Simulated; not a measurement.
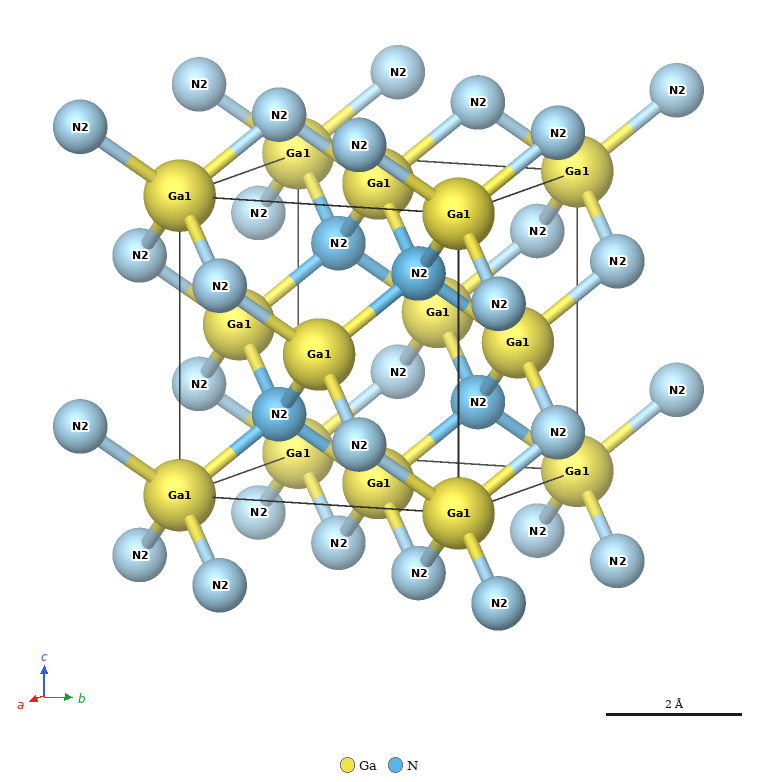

Fig. 1: The input geometry (ball-and-stick view of the cell 4 times as large as that of the calculation, set on its symmetry axes, seen slightly off an axis; neighbours outside the cell are drawn fainter; atoms are numbered from 1 in the order of the input).

Single-point calculation of GaN

The run: single-point calculation of GaN (F-43m, 2 atoms in the cell). Method and program: DFT, PBE, plane waves, PAW.

The structure was built on a prototype by a generator. The geometry comes from this level: r2SCAN.

### Input file
```yaml
crystal:
  lattice:
    - [0.0, 2.2489525415, 2.2489525415]
    - [2.2489525415, 0.0, 2.2489525415]
    - [2.2489525415, 2.2489525415, 0.0]
  atoms:
    - { symbol: Ga, position: [0.0, 0.0, 0.0] }
    - { symbol: "N", position: [0.25, 0.25, 0.25] }
kpoints:
  mp_grid: { grid: [6, 6, 6] }
hamiltonian:
  xc: pbe
scf:
  occupations: { method: fixed }
  n_extra_bands: 4
  max_iter: 52
output:
  forces: true
  stress: true
  eigenvalues: true
total_charge: 1
```

Hardware: 4 threads of Arm Neoverse N1, 16 GiB of memory available, shared host.

Launched with:
```bash
dft run input.yaml --threads 4 --pin off --max-ram 3686MiB --backend cpu --events-out ev --progress --plain --runs-dir out
```

### Log
```
Error: inconsistent input (scf.occupations.method, magnetization): a σ = 0 step fill (method: fixed, or a smearing width below the step floor) cannot realise an odd electron count (17) without a locked total moment — the per-k integer fill puts the same N_el/2 bands in each spin channel; set magnetization.spin_polarized: true with magnetization.spin_locking.lock_magnetization: hard and an odd magnetization.initial_magnetization (the unpaired electron then fills one channel), or use a smearing method with a finite width, such as fermi_dirac
```

### What the run reported

- outcome: refused by the program
- space group (tolerance 0.01 Å): F-43m (216)

### What went wrong

Some settings of this run were drawn to be unusual or wrong. The program refused the input: “inconsistent input (scf.occupations.method, magnetization): a σ = 0 step fill (method: fixed, or a smearing width below the step floor) cannot realise an odd electron count (17) without a locked total moment — the per-k integer fill puts the same N_el/2 bands in each spin channel …”

Run time: the run behind this (2 atoms in its input) lasted 0.07 s of wall time on 4 threads of Arm Neoverse N1. The machine was shared, so the time is rough. The program was a development build.
